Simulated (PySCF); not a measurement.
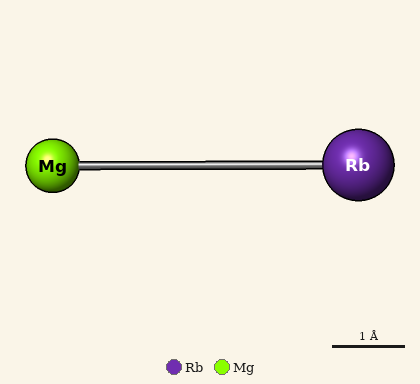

A diatomic species, drawn at its HF/3-21G bond length. State: charge +1, singlet. Program: PySCF 2.14.0; non-relativistic.

Give the equilibrium distance, the harmonic wavenumber and the dissociation energy to ground-configuration atoms with CCSD(T)/3-21G; CCSD/3-21G; HF/3-21G; PBE/3-21G; PBE0/3-21G; PBEsol/3-21G; SCS-MP2/3-21G; r2SCAN/3-21G.

The species is MgRb(+).

```tsv
level	r_e (Å)	ω_e (cm⁻¹)	D_e (eV)
CCSD(T)/3-21G	4.421	56	0.15
CCSD/3-21G	4.421	56	0.15
HF/3-21G	4.360	62	0.20
PBE/3-21G	4.108	72	0.26
PBE0/3-21G	4.124	71	0.25
PBEsol/3-21G	4.085	72	0.27
SCS-MP2/3-21G	4.390	59	0.18
r2SCAN/3-21G	4.208	67	0.22
```
